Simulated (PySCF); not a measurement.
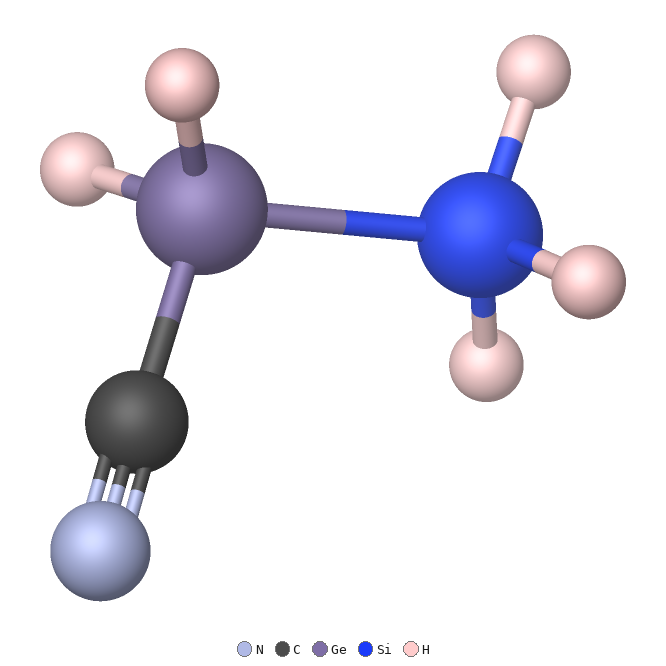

The picture comes from a calculation with PySCF.

Multiple sticks mark multiple bonds (one Kekulé form).

Question: Count the atoms of each element.

Answer: CH5GeNSi, 9 atoms: 1 carbon, 5 hydrogen, 1 germanium, 1 nitrogen and 1 silicon.

Question: Give a SMILES string for it.

Answer: N#[C][GeH2][SiH3]

Question: How many bonds of each kind are drawn?

Answer: 3 Si–H, 2 Ge–H, 1 C–N, 1 C–Ge, 1 Ge–Si.

Run time: the PBE0-D3(BJ)/def2-SVP geometry optimisation behind this (9 atoms in its input) needed 13 s on one thread (processor not recorded).
